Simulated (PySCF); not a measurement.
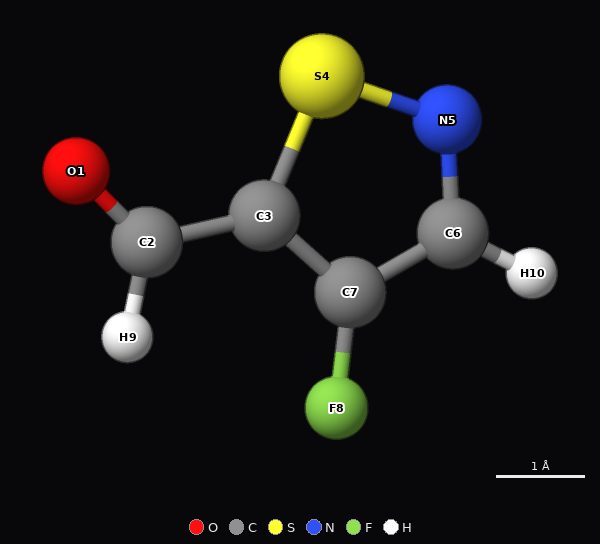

Fig. 1: The structure as given in the input (ball-and-stick view, seen at a tilt; atoms are numbered from 1 in the order of the input).

Run report: C$_{4}$H$_{2}$FNOS, excited-state calculation

The run: excited-state calculation of C$_{4}$H$_{2}$FNOS, SMILES O=Cc1sncc1F. Method and program: TDA PBE0/3-21G, vertical, gas phase, core orbitals frozen in the response (PySCF 2.14.0).

The geometry comes from this level: GFN2-xTB. It belongs to a series of runs on one base structure; here: PBE0/3-21G; 6 states, TDA; damp 0.2; aux def2-qzvpp-jkfit.

Input
```
{"job": {"kind": "uv", "xc": "PBE0", "basis": "3-21G", "nstates": 6, "ntriplets": 0, "tda": true, "scf": {"damp": 0.2, "aux": "def2-qzvpp-jkfit"}}, "charge": 0, "multiplicity": 1}
O     -2.693503     0.878121     0.654474
C     -1.918420     0.123276     0.129270
C     -0.473159     0.247850     0.174865
S      0.370780     1.512158     0.997594
N      1.834883     0.962332     0.591793
C      1.781520    -0.127774    -0.133969
C      0.480955    -0.577413    -0.400132
F      0.191516    -1.661675    -1.117343
H     -2.255326    -0.757676    -0.449661
H      2.689636    -0.594544    -0.469420
```

The first line tells a small driver script what to run in PySCF; the rest is the geometry in Å.

Hardware: 1 CPU thread, shared host.

Launch command:
```bash
OMP_NUM_THREADS=1 python <driver script> task.json out
```

The program's output
```
damping 0.20 in the first 6 cycles
final grid: 101128 points
cycle   1  E = -776.7626941386  dE =  1.487e+00  |g| = 8.577e-01  |ddm| = 4.099e+00
cycle   2  E = -776.5579546041  dE =  2.047e-01  |g| = 1.344e+00  |ddm| = 2.881e+00
cycle   3  E = -776.3513626332  dE =  2.066e-01  |g| = 1.708e+00  |ddm| = 3.492e+00
cycle   4  E = -773.7395936564  dE =  2.612e+00  |g| = 2.989e+00  |ddm| = 4.336e+00
cycle   5  E = -771.5589195278  dE =  2.181e+00  |g| = 4.719e+00  |ddm| = 6.895e+00
cycle   6  E = -734.3980165115  dE =  3.716e+01  |g| = 7.457e+00  |ddm| = 2.369e+01
cycle   7  E = -605.4516048897  dE =  1.289e+02  |g| = 9.046e+00  |ddm| = 1.007e+02
cycle   8  E = -717.5980594591  dE = -1.121e+02  |g| = 8.776e+00  |ddm| = 1.060e+02
cycle   9  E = -774.7795501094  dE = -5.718e+01  |g| = 3.416e+00  |ddm| = 4.215e+01
cycle  10  E = -762.9576056447  dE =  1.182e+01  |g| = 4.584e+00  |ddm| = 1.062e+01
cycle  11  E = -776.6901226601  dE = -1.373e+01  |g| = 9.259e-01  |ddm| = 9.960e+00
cycle  12  E = -774.1130986040  dE =  2.577e+00  |g| = 2.647e+00  |ddm| = 3.653e+00
cycle  13  E = -776.6608468045  dE = -2.548e+00  |g| = 1.073e+00  |ddm| = 3.911e+00
cycle  14  E = -776.7746013534  dE = -1.138e-01  |g| = 7.836e-01  |ddm| = 5.796e-01
cycle  15  E = -776.8136870274  dE = -3.909e-02  |g| = 6.963e-01  |ddm| = 5.994e-01
cycle  16  E = -776.9199645211  dE = -1.063e-01  |g| = 1.720e-01  |ddm| = 8.927e-01
cycle  17  E = -776.9254903719  dE = -5.526e-03  |g| = 7.835e-02  |ddm| = 2.353e-01
cycle  18  E = -776.9268802161  dE = -1.390e-03  |g| = 2.194e-02  |ddm| = 1.007e-01
cycle  19  E = -776.9269910292  dE = -1.108e-04  |g| = 7.513e-03  |ddm| = 3.993e-02
cycle  20  E = -776.9270029814  dE = -1.195e-05  |g| = 2.125e-03  |ddm| = 1.190e-02
cycle  21  E = -776.9270037714  dE = -7.900e-07  |g| = 8.124e-04  |ddm| = 2.146e-03
cycle  22  E = -776.9270039417  dE = -1.703e-07  |g| = 1.013e-04  |ddm| = 1.505e-03
cycle  23  E = -776.9270039441  dE = -2.432e-09  |g| = 5.413e-05  |ddm| = 2.103e-04
cycle  24  E = -776.9270039447  dE = -6.110e-10  |g| = 2.021e-05  |ddm| = 8.872e-05
converged SCF energy = -776.9270039447

Static polarisability (au): isotropic 54.465, principal 21.687 63.518 78.191

Singlet excitations
state   eV       nm        f      main configurations
  1   3.5400    350.2   0.00023   H->L 0.94
  2   4.7501    261.0   0.00531   H-3->L 0.96
  3   5.3317    232.5   0.11514   H-1->L 0.62, H-2->L 0.29
  4   5.9842    207.2   0.31157   H-2->L 0.60, H-1->L 0.29
  5   6.5308    189.8   0.00017   H->L+1 0.88
  6   6.9474    178.5   0.00147   H-1->L+2 0.95
```

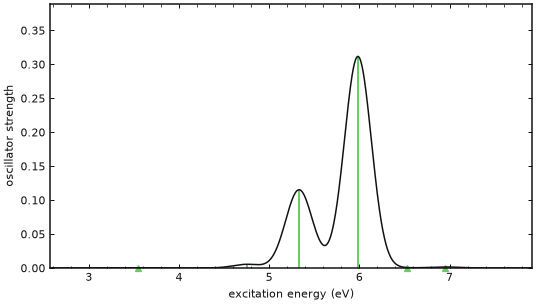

Fig. 2: Computed excitations as sticks (degenerate states added up, dark ones marked on the axis), with a Gaussian envelope of 0.35 eV full width at half maximum, scaled to the tallest. Of the 6 states the lowest lies at 3.54 eV (f = 0.000); the strongest line is at 5.98 eV, or 207 nm (f = 0.312).

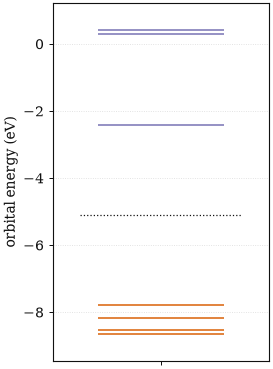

Fig. 3: Orbital energies near the frontier; the dotted line parts filled from empty levels, and levels within 0.02 eV of each other stand side by side. Highest filled −7.78 eV, lowest empty −2.43 eV, 5.35 eV apart.

Summary

| quantity | value |
| --- | --- |
| outcome | converged |
| total energy | −776.927004 hartree |
| HOMO | −7.78 eV |
| LUMO | −2.43 eV |
| dipole moment | 2.26 D |
| mean polarisability | 54.47 a.u. |
| lowest excitation | 3.54 eV |
| wall time | 12 s |
| peak memory | 0.45 GiB |

Notes

Settings chosen away from the usual ones: PBE0/3-21G; 6 states, TDA; damp 0.2; aux def2-qzvpp-jkfit.

Hardware used: one thread of Arm Neoverse N1. The machine was shared with other jobs.
